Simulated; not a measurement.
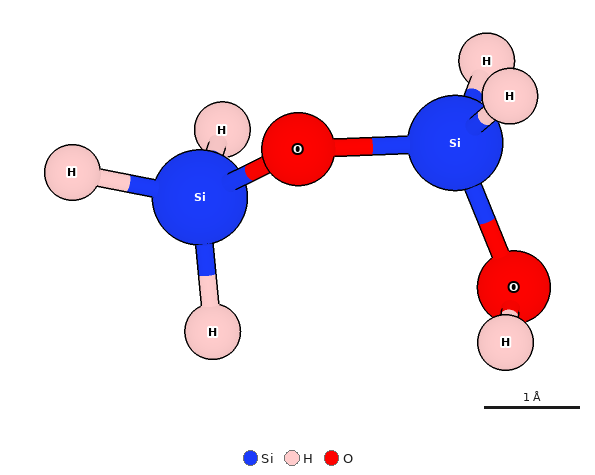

Fig. 1: The structure as given in the input (ball-and-stick view, seen at a tilt). Bond lengths as drawn: H–O 1.02 Å, H–Si 1.44 Å and O–Si 1.68 to 1.70 Å.

**Si$_{2}$H$_{6}$O$_{2}$: molecular dynamics (part 1 of 3)**

System: Si$_{2}$H$_{6}$O$_{2}$.
Method: RKS CAM-B3LYP/STO-3G.

It belongs to a series of runs on one base structure; here: dynamics from the start.

## Output
```
Engine: dft, aarch64-unknown-linux-gnu
Functional definition: CAM-B3LYP
  parameter alpha = 0.19
  parameter beta = 0.46
  parameter omega = 0.33/bohr
  parameter ac = 0.81
  exchange = (1 - alpha - beta)*b88_x + beta*b88_x_sr(omega) + alpha*exact_x + beta*exact_x_lr(omega)
  correlation = (1 - ac)*vwn5_c + ac*lyp_c
462 factors; integrals over basis functions are off by at most 9.9e-6 eV
188 factors; integrals over basis functions are off by at most 4.9e-7 eV
mean field evaluation 1: about -19701.7402 eV, gradient 3.2e1 eV
mean field evaluation 2: about -19703.4695 eV, gradient 2.6e1 eV
mean field evaluation 4: about -19705.3892 eV, gradient 1.1e0 eV
mean field evaluation 8: about -19705.3702 eV, gradient 2.8e-3 eV
mean field -19705.37016558 eV, -724.1589968055 hartree, gradient 1.1e-5 eV, S^2 0.000000; 0 other end points of the search recorded, 0 dependent functions left out
the calculation of the forces begins
reference -19705.37025441 eV, -724.1590000699 hartree; 25, 25 occupied and 9, 9 virtual orbitals, 462 factors
md step     0: t =     0.00 fs  T =   500.0 K  F+E_penalty+E_count = -19705.37016558 eV  E_kin = 0.517040 eV  conserved = -19704.85312559 eV  (21 SCF iters)
these checks for a lower state are left out or cut short: starts, cluster_reference, orbital_swaps, neighbouring_geometries, increment
462 factors; integrals over basis functions are off by at most 9.5e-6 eV
188 factors; integrals over basis functions are off by at most 4.8e-7 eV
mean field evaluation 16: about -19705.3528 eV, gradient 7.9e-2 eV
mean field -19705.35285764 eV, -724.1583607504 hartree, gradient 9.9e-6 eV, S^2 0.000000; 0 other end points of the search recorded, 0 dependent functions left out
the calculation of the forces begins
reference -19705.35294623 eV, -724.1583640061 hartree; 25, 25 occupied and 9, 9 virtual orbitals, 462 factors
md step     1: t =     0.50 fs  T =   483.3 K  F+E_penalty+E_count = -19705.35285764 eV  E_kin = 0.499789 eV  conserved = -19704.85306837 eV  (26 SCF iters)
[... from here on the SCF iterations and repeated set-up lines of each step are left out, up to the last step ...]
md step     2: t =     1.00 fs  T =   435.2 K  F+E_penalty+E_count = -19705.30248042 eV  E_kin = 0.450038 eV  conserved = -19704.85244204 eV  (25 SCF iters)
md step     3: t =     1.50 fs  T =   365.9 K  F+E_penalty+E_count = -19705.22966398 eV  E_kin = 0.378325 eV  conserved = -19704.85133929 eV  (27 SCF iters)
md step     4: t =     2.00 fs  T =   292.1 K  F+E_penalty+E_count = -19705.15217362 eV  E_kin = 0.302097 eV  conserved = -19704.85007681 eV  (27 SCF iters)
md step     5: t =     2.50 fs  T =   232.9 K  F+E_penalty+E_count = -19705.08990145 eV  E_kin = 0.240788 eV  conserved = -19704.84911303 eV  (27 SCF iters)
md step     6: t =     3.00 fs  T =   202.1 K  F+E_penalty+E_count = -19705.05787040 eV  E_kin = 0.209037 eV  conserved = -19704.84883315 eV  (20 SCF iters)
md step     7: t =     3.50 fs  T =   204.2 K  F+E_penalty+E_count = -19705.06045657 eV  E_kin = 0.211129 eV  conserved = -19704.84932774 eV  (21 SCF iters)
md step     8: t =     4.00 fs  T =   231.8 K  F+E_penalty+E_count = -19705.09002922 eV  E_kin = 0.239687 eV  conserved = -19704.85034172 eV  (27 SCF iters)
md step     9: t =     4.50 fs  T =   270.1 K  F+E_penalty+E_count = -19705.13072972 eV  E_kin = 0.279289 eV  conserved = -19704.85144046 eV  (27 SCF iters)
md step    10: t =     5.00 fs  T =   302.5 K  F+E_penalty+E_count = -19705.16503875 eV  E_kin = 0.312795 eV  conserved = -19704.85224346 eV  (27 SCF iters)
md step    11: t =     5.50 fs  T =   316.3 K  F+E_penalty+E_count = -19705.17968465 eV  E_kin = 0.327119 eV  conserved = -19704.85256608 eV  (27 SCF iters)
md step    12: t =     6.00 fs  T =   305.9 K  F+E_penalty+E_count = -19705.16871007 eV  E_kin = 0.316290 eV  conserved = -19704.85241982 eV  (27 SCF iters)
md step    13: t =     6.50 fs  T =   272.3 K  F+E_penalty+E_count = -19705.13355625 eV  E_kin = 0.281626 eV  conserved = -19704.85193063 eV  (27 SCF iters)
md step    14: t =     7.00 fs  T =   222.4 K  F+E_penalty+E_count = -19705.08127442 eV  E_kin = 0.230018 eV  conserved = -19704.85125663 eV  (27 SCF iters)
md step    15: t =     7.50 fs  T =   165.9 K  F+E_penalty+E_count = -19705.02210124 eV  E_kin = 0.171560 eV  conserved = -19704.85054111 eV  (27 SCF iters)
md step    16: t =     8.00 fs  T =   113.4 K  F+E_penalty+E_count = -19704.96716972 eV  E_kin = 0.117273 eV  conserved = -19704.84989685 eV  (22 SCF iters)
md step    17: t =     8.50 fs  T =    74.7 K  F+E_penalty+E_count = -19704.92662823 eV  E_kin = 0.077215 eV  conserved = -19704.84941335 eV  (21 SCF iters)
md step    18: t =     9.00 fs  T =    57.0 K  F+E_penalty+E_count = -19704.90814012 eV  E_kin = 0.058980 eV  conserved = -19704.84915985 eV  (21 SCF iters)
md step    19: t =     9.50 fs  T =    64.3 K  F+E_penalty+E_count = -19704.91572363 eV  E_kin = 0.066540 eV  conserved = -19704.84918409 eV  (21 SCF iters)
md step    20: t =    10.00 fs  T =    96.2 K  F+E_penalty+E_count = -19704.94898193 eV  E_kin = 0.099481 eV  conserved = -19704.84950127 eV  (20 SCF iters)
md step    21: t =    10.50 fs  T =   147.8 K  F+E_penalty+E_count = -19705.00288373 eV  E_kin = 0.152800 eV  conserved = -19704.85008355 eV  (27 SCF iters)
md step    22: t =    11.00 fs  T =   210.2 K  F+E_penalty+E_count = -19705.06825441 eV  E_kin = 0.217400 eV  conserved = -19704.85085449 eV  (27 SCF iters)
md step    23: t =    11.50 fs  T =   272.1 K  F+E_penalty+E_count = -19705.13305414 eV  E_kin = 0.281365 eV  conserved = -19704.85168944 eV  (27 SCF iters)
md step    24: t =    12.00 fs  T =   321.0 K  F+E_penalty+E_count = -19705.18441291 eV  E_kin = 0.331990 eV  conserved = -19704.85242329 eV  (27 SCF iters)
md step    25: t =    12.50 fs  T =   346.6 K  F+E_penalty+E_count = -19705.21128409 eV  E_kin = 0.358417 eV  conserved = -19704.85286707 eV  (27 SCF iters)
md step    26: t =    13.00 fs  T =   342.9 K  F+E_penalty+E_count = -19705.20740636 eV  E_kin = 0.354560 eV  conserved = -19704.85284611 eV  (27 SCF iters)
md step    27: t =    13.50 fs  T =   311.0 K  F+E_penalty+E_count = -19705.17391996 eV  E_kin = 0.321647 eV  conserved = -19704.85227318 eV  (26 SCF iters)
md step    28: t =    14.00 fs  T =   260.4 K  F+E_penalty+E_count = -19705.12051916 eV  E_kin = 0.269284 eV  conserved = -19704.85123471 eV  (26 SCF iters)
md step    29: t =    14.50 fs  T =   206.8 K  F+E_penalty+E_count = -19705.06387812 eV  E_kin = 0.213842 eV  conserved = -19704.85003604 eV  (26 SCF iters)
md step    30: t =    15.00 fs  T =   168.0 K  F+E_penalty+E_count = -19705.02282680 eV  E_kin = 0.173705 eV  conserved = -19704.84912179 eV  (26 SCF iters)
md step    31: t =    15.50 fs  T =   157.3 K  F+E_penalty+E_count = -19705.01157756 eV  E_kin = 0.162712 eV  conserved = -19704.84886564 eV  (26 SCF iters)
md step    32: t =    16.00 fs  T =   178.7 K  F+E_penalty+E_count = -19705.03410937 eV  E_kin = 0.184751 eV  conserved = -19704.84935853 eV  (26 SCF iters)
md step    33: t =    16.50 fs  T =   224.8 K  F+E_penalty+E_count = -19705.08278808 eV  E_kin = 0.232427 eV  conserved = -19704.85036082 eV  (26 SCF iters)
md step    34: t =    17.00 fs  T =   280.9 K  F+E_penalty+E_count = -19705.14192010 eV  E_kin = 0.290463 eV  conserved = -19704.85145689 eV  (22 SCF iters)
md step    35: t =    17.50 fs  T =   330.5 K  F+E_penalty+E_count = -19705.19402416 eV  E_kin = 0.341745 eV  conserved = -19704.85227892 eV  (26 SCF iters)
md step    36: t =    18.00 fs  T =   360.6 K  F+E_penalty+E_count = -19705.22554313 eV  E_kin = 0.372901 eV  conserved = -19704.85264184 eV  (26 SCF iters)
md step    37: t =    18.50 fs  T =   364.9 K  F+E_penalty+E_count = -19705.22990839 eV  E_kin = 0.377362 eV  conserved = -19704.85254600 eV  (26 SCF iters)
md step    38: t =    19.00 fs  T =   344.0 K  F+E_penalty+E_count = -19705.20778365 eV  E_kin = 0.355681 eV  conserved = -19704.85210300 eV  (26 SCF iters)
md step    39: t =    19.50 fs  T =   303.7 K  F+E_penalty+E_count = -19705.16549427 eV  E_kin = 0.314035 eV  conserved = -19704.85145963 eV  (25 SCF iters)
md step    40: t =    20.00 fs  T =   253.4 K  F+E_penalty+E_count = -19705.11278298 eV  E_kin = 0.262029 eV  conserved = -19704.85075368 eV  (25 SCF iters)
md step    41: t =    20.50 fs  T =   203.6 K  F+E_penalty+E_count = -19705.06061313 eV  E_kin = 0.210515 eV  conserved = -19704.85009798 eV  (26 SCF iters)
md step    42: t =    21.00 fs  T =   164.1 K  F+E_penalty+E_count = -19705.01929294 eV  E_kin = 0.169707 eV  conserved = -19704.84958619 eV  (21 SCF iters)
md step    43: t =    21.50 fs  T =   142.8 K  F+E_penalty+E_count = -19704.99692433 eV  E_kin = 0.147634 eV  conserved = -19704.84928992 eV  (21 SCF iters)
md step    44: t =    22.00 fs  T =   144.0 K  F+E_penalty+E_count = -19704.99819062 eV  E_kin = 0.148931 eV  conserved = -19704.84926005 eV  (21 SCF iters)
md step    45: t =    22.50 fs  T =   168.3 K  F+E_penalty+E_count = -19705.02354178 eV  E_kin = 0.174027 eV  conserved = -19704.84951485 eV  (20 SCF iters)
md step    46: t =    23.00 fs  T =   211.7 K  F+E_penalty+E_count = -19705.06892896 eV  E_kin = 0.218898 eV  conserved = -19704.85003047 eV  (20 SCF iters)
md step    47: t =    23.50 fs  T =   266.4 K  F+E_penalty+E_count = -19705.12621514 eV  E_kin = 0.275474 eV  conserved = -19704.85074086 eV  (26 SCF iters)
md step    48: t =    24.00 fs  T =   321.8 K  F+E_penalty+E_count = -19705.18429481 eV  E_kin = 0.332759 eV  conserved = -19704.85153604 eV  (25 SCF iters)
md step    49: t =    24.50 fs  T =   366.2 K  F+E_penalty+E_count = -19705.23090337 eV  E_kin = 0.378636 eV  conserved = -19704.85226700 eV  (26 SCF iters)
md step    50: t =    25.00 fs  T =   389.0 K  F+E_penalty+E_count = -19705.25502903 eV  E_kin = 0.402273 eV  conserved = -19704.85275596 eV  (26 SCF iters)
md step    51: t =    25.50 fs  T =   383.8 K  F+E_penalty+E_count = -19705.24972100 eV  E_kin = 0.396895 eV  conserved = -19704.85282579 eV  (26 SCF iters)
md step    52: t =    26.00 fs  T =   350.5 K  F+E_penalty+E_count = -19705.21476767 eV  E_kin = 0.362402 eV  conserved = -19704.85236527 eV  (27 SCF iters)
md step    53: t =    26.50 fs  T =   296.7 K  F+E_penalty+E_count = -19705.15822752 eV  E_kin = 0.306809 eV  conserved = -19704.85141827 eV  (22 SCF iters)
md step    54: t =    27.00 fs  T =   237.2 K  F+E_penalty+E_count = -19705.09550855 eV  E_kin = 0.245265 eV  conserved = -19704.85024337 eV  (27 SCF iters)
md step    55: t =    27.50 fs  T =   189.5 K  F+E_penalty+E_count = -19705.04522273 eV  E_kin = 0.195959 eV  conserved = -19704.84926330 eV  (27 SCF iters)
md step    56: t =    28.00 fs  T =   168.1 K  F+E_penalty+E_count = -19705.02269477 eV  E_kin = 0.173816 eV  conserved = -19704.84887908 eV  (26 SCF iters)
md step    57: t =    28.50 fs  T =   178.6 K  F+E_penalty+E_count = -19705.03393277 eV  E_kin = 0.184688 eV  conserved = -19704.84924429 eV  (26 SCF iters)
md step    58: t =    29.00 fs  T =   215.8 K  F+E_penalty+E_count = -19705.07331427 eV  E_kin = 0.223135 eV  conserved = -19704.85017932 eV  (26 SCF iters)
md step    59: t =    29.50 fs  T =   265.9 K  F+E_penalty+E_count = -19705.12624484 eV  E_kin = 0.274954 eV  conserved = -19704.85129052 eV  (27 SCF iters)
md step    60: t =    30.00 fs  T =   312.3 K  F+E_penalty+E_count = -19705.17508542 eV  E_kin = 0.322896 eV  conserved = -19704.85218975 eV  (27 SCF iters)
md step    61: t =    30.50 fs  T =   340.9 K  F+E_penalty+E_count = -19705.20514843 eV  E_kin = 0.352497 eV  conserved = -19704.85265109 eV  (27 SCF iters)
md step    62: t =    31.00 fs  T =   344.0 K  F+E_penalty+E_count = -19705.20837820 eV  E_kin = 0.355743 eV  conserved = -19704.85263525 eV  (27 SCF iters)
md step    63: t =    31.50 fs  T =   321.0 K  F+E_penalty+E_count = -19705.18419672 eV  E_kin = 0.331965 eV  conserved = -19704.85223153 eV  (27 SCF iters)
md step    64: t =    32.00 fs  T =   277.3 K  F+E_penalty+E_count = -19705.13830208 eV  E_kin = 0.286720 eV  conserved = -19704.85158182 eV  (27 SCF iters)
md step    65: t =    32.50 fs  T =   222.1 K  F+E_penalty+E_count = -19705.08051859 eV  E_kin = 0.229686 eV  conserved = -19704.85083305 eV  (27 SCF iters)
md step    66: t =    33.00 fs  T =   166.7 K  F+E_penalty+E_count = -19705.02246217 eV  E_kin = 0.172344 eV  conserved = -19704.85011772 eV  (27 SCF iters)
md step    67: t =    33.50 fs  T =   121.7 K  F+E_penalty+E_count = -19704.97537493 eV  E_kin = 0.125827 eV  conserved = -19704.84954745 eV  (27 SCF iters)
md step    68: t =    34.00 fs  T =    95.8 K  F+E_penalty+E_count = -19704.94826408 eV  E_kin = 0.099052 eV  conserved = -19704.84921212 eV  (21 SCF iters)
md step    69: t =    34.50 fs  T =    94.1 K  F+E_penalty+E_count = -19704.94643423 eV  E_kin = 0.097266 eV  conserved = -19704.84916860 eV  (21 SCF iters)
md step    70: t =    35.00 fs  T =   117.1 K  F+E_penalty+E_count = -19704.97056836 eV  E_kin = 0.121137 eV  conserved = -19704.84943125 eV  (21 SCF iters)
md step    71: t =    35.50 fs  T =   161.0 K  F+E_penalty+E_count = -19705.01650593 eV  E_kin = 0.166538 eV  conserved = -19704.84996797 eV  (22 SCF iters)
md step    72: t =    36.00 fs  T =   217.7 K  F+E_penalty+E_count = -19705.07579172 eV  E_kin = 0.225091 eV  conserved = -19704.85070064 eV  (27 SCF iters)
md step    73: t =    36.50 fs  T =   276.1 K  F+E_penalty+E_count = -19705.13697104 eV  E_kin = 0.285460 eV  conserved = -19704.85151090 eV  (27 SCF iters)
md step    74: t =    37.00 fs  T =   324.2 K  F+E_penalty+E_count = -19705.18753472 eV  E_kin = 0.335289 eV  conserved = -19704.85224525 eV  (26 SCF iters)
md step    75: t =    37.50 fs  T =   351.7 K  F+E_penalty+E_count = -19705.21639682 eV  E_kin = 0.363670 eV  conserved = -19704.85272687 eV  (26 SCF iters)
md step    76: t =    38.00 fs  T =   351.9 K  F+E_penalty+E_count = -19705.21668340 eV  E_kin = 0.363899 eV  conserved = -19704.85278422 eV  (26 SCF iters)
md step    77: t =    38.50 fs  T =   324.9 K  F+E_penalty+E_count = -19705.18831988 eV  E_kin = 0.336006 eV  conserved = -19704.85231428 eV  (26 SCF iters)
md step    78: t =    39.00 fs  T =   278.6 K  F+E_penalty+E_count = -19705.13942865 eV  E_kin = 0.288059 eV  conserved = -19704.85137013 eV  (26 SCF iters)
md step    79: t =    39.50 fs  T =   227.3 K  F+E_penalty+E_count = -19705.08527255 eV  E_kin = 0.235056 eV  conserved = -19704.85021631 eV  (26 SCF iters)
md step    80: t =    40.00 fs  T =   188.3 K  F+E_penalty+E_count = -19705.04403183 eV  E_kin = 0.194758 eV  conserved = -19704.84927408 eV  (26 SCF iters)
md step    81: t =    40.50 fs  T =   175.4 K  F+E_penalty+E_count = -19705.03035766 eV  E_kin = 0.181426 eV  conserved = -19704.84893185 eV  (25 SCF iters)
md step    82: t =    41.00 fs  T =   193.6 K  F+E_penalty+E_count = -19705.04953867 eV  E_kin = 0.200212 eV  conserved = -19704.84932643 eV  (25 SCF iters)
md step    83: t =    41.50 fs  T =   237.1 K  F+E_penalty+E_count = -19705.09545023 eV  E_kin = 0.245184 eV  conserved = -19704.85026615 eV  (26 SCF iters)
md step    84: t =    42.00 fs  T =   292.1 K  F+E_penalty+E_count = -19705.15339196 eV  E_kin = 0.302033 eV  conserved = -19704.85135852 eV  (26 SCF iters)
md step    85: t =    42.50 fs  T =   342.1 K  F+E_penalty+E_count = -19705.20599197 eV  E_kin = 0.353762 eV  conserved = -19704.85222954 eV  (26 SCF iters)
md step    86: t =    43.00 fs  T =   373.6 K  F+E_penalty+E_count = -19705.23899583 eV  E_kin = 0.386327 eV  conserved = -19704.85266847 eV  (26 SCF iters)
md step    87: t =    43.50 fs  T =   379.1 K  F+E_penalty+E_count = -19705.24469985 eV  E_kin = 0.392053 eV  conserved = -19704.85264733 eV  (26 SCF iters)
md step    88: t =    44.00 fs  T =   358.2 K  F+E_penalty+E_count = -19705.22262701 eV  E_kin = 0.370372 eV  conserved = -19704.85225525 eV  (22 SCF iters)
md step    89: t =    44.50 fs  T =   315.9 K  F+E_penalty+E_count = -19705.17830342 eV  E_kin = 0.326675 eV  conserved = -19704.85162811 eV  (25 SCF iters)
md step    90: t =    45.00 fs  T =   261.4 K  F+E_penalty+E_count = -19705.12119794 eV  E_kin = 0.270294 eV  conserved = -19704.85090405 eV  (25 SCF iters)
md step    91: t =    45.50 fs  T =   205.3 K  F+E_penalty+E_count = -19705.06253358 eV  E_kin = 0.212328 eV  conserved = -19704.85020531 eV  (25 SCF iters)
md step    92: t =    46.00 fs  T =   158.2 K  F+E_penalty+E_count = -19705.01327209 eV  E_kin = 0.163633 eV  conserved = -19704.84963937 eV  (25 SCF iters)
md step    93: t =    46.50 fs  T =   128.7 K  F+E_penalty+E_count = -19704.98234493 eV  E_kin = 0.133053 eV  conserved = -19704.84929229 eV  (21 SCF iters)
md step    94: t =    47.00 fs  T =   121.9 K  F+E_penalty+E_count = -19704.97522633 eV  E_kin = 0.126003 eV  conserved = -19704.84922351 eV  (21 SCF iters)
md step    95: t =    47.50 fs  T =   138.8 K  F+E_penalty+E_count = -19704.99298625 eV  E_kin = 0.143536 eV  conserved = -19704.84945070 eV  (21 SCF iters)
```

Cost: the CAM-B3LYP/STO-3G dynamics run behind this (10 atoms in its input) took 5.2 min on one thread of Arm Neoverse V1, with a peak memory of 0.099 GiB. The command was `dft run input.yaml --threads 1 --pin off --max-ram 2048MiB --backend cpu --events-out ev --progress --plain --runs-dir out`. The host was shared, and the program was a development build.
